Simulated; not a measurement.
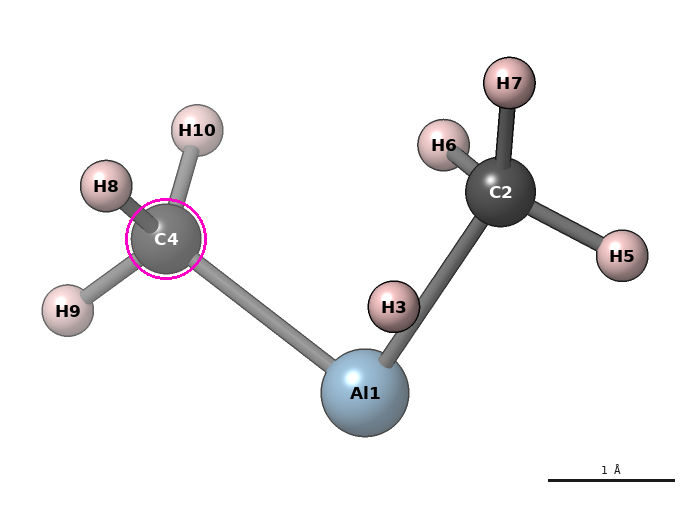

Figure made from data computed with an electronic-structure code.

Orthographic view. Atoms fade into the background with distance from the viewer. Geometry: start.

> Which atoms are bonded to the circled atom?

The circled atom is C4; it is bonded to Al1, H8, H9, H10.

> Of C2 and H6, which is nearer the viewer?

C2; the bond to H6 points away from the viewer, so it looks shorter than its 1.10 Å.

> What is the shortest path along bonds from the circled atom to H5?

C4–Al1–C2–H5, 3 bonds; through space the two are 3.92 Å apart.

The PBE0-D4/def2-SVP run behind this (10 atoms in its input) took 59 s of wall time on 2 threads of Arm Neoverse V2. The host was shared with other jobs. The program was a development build.
